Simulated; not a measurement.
## Redistribution: C5H9Br + C4H11N → C5H11N + C4H9Br

Species: C5H9Br (bromocyclopentane) `BrC1CCCC1`, singlet; C4H11N (tert-butylamine) `CC(C)(C)N`, singlet; C5H11N (cyclopentylamine) `NC1CCCC1`, singlet; C4H9Br (2-bromo-2-methylpropane) `CC(C)(C)Br`, singlet. The partners trade Br for NH2; both sit on C, so the bond types are kept.

Shapes, held fixed at every level: PBE0-D4/def2-TZVP. Flexible molecules stand in one conformer, not always the lowest. Programs: an electronic-structure code. Electronic energies: no zero-point or thermal term.

```
               level                    kind  ΔE (kJ/mol)  less CCSD(T)/def2-TZVPP
       HF/def2-TZVPP            Hartree–Fock         +1.0                     -0.8
   PBE-D4/def2-TZVPP                     GGA         -1.2                     -3.0
r2SCAN-D4/def2-TZVPP                meta-GGA         -0.8                     -2.6
  wB97X-V/def2-TZVPP  range-separated hybrid         +1.0                     -0.8
   B2PLYP/def2-TZVPP           double hybrid         +0.6                     -1.2
    CCSD(T)/def2-SVP   coupled cluster or CI         +0.3                     -1.5
       CCSD/def2-SVP   coupled cluster or CI         +0.4                     -1.4
  CCSD(T)/def2-TZVPP   coupled cluster or CI         +1.8                      0.0
```

The highest level, CCSD(T)/def2-TZVPP, gives ΔE = +1.8 kJ/mol; the levels span -1.2 to +1.8. That is about zero within the method's error. They disagree on the sign: 6 of 8 are positive. The column of differences is taken from that level and isn't an error. No measured value is set beside it here. Relativity is left out for Br. Outer-core shells of Br are correlated in most correlated rows, in sets that cover them unevenly.

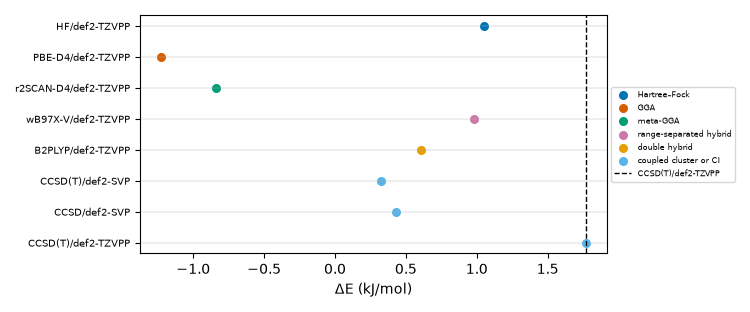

The values of the table, level by level.

Time and hardware: 27 timed runs behind this (inputs of 14 to 17 atoms) needed 3 s to 10 min of wall time each (median 7 s), on 2 to 4 threads of AMD EPYC 7R13 (where recorded), plus one NVIDIA H100 GPU for 20 of the runs. Some hosts and some GPUs were shared, so the times are rough. The program was a development build.
